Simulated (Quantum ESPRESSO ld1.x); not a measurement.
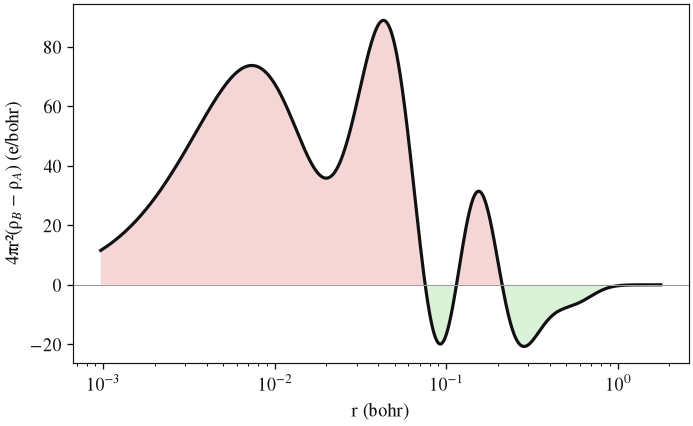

Two nuclei with the same 20 electrons, [Ar] 4s2, were computed: Po⁶⁴⁺; Te³²⁺. The calculation used Quantum ESPRESSO ld1.x 7.5 at this level: scalar-relativistic Kohn-Sham, relativistic LDA (MacDonald-Vosko exchange, VWN5 correlation), spin-unpolarised, spherical densities, point nucleus.

The plot shows the radial density of run B less that of run A; on the logarithmic r axis, areas aren't charges.

Question: Which run is A and which is B? Where does the charge move?

Answer: A is Te³²⁺; B is Po⁶⁴⁺. B holds 6.0 electrons more than A where the difference is positive (most at r = 0.043 bohr) and 6.0 electrons fewer where it is negative (most at r = 0.29 bohr), with no net change. The larger nuclear charge draws every shell in.

Of two timed runs behind this, the shorter needed 1.6 s of wall time and the longer 1.7 s, on one thread (processor not recorded).
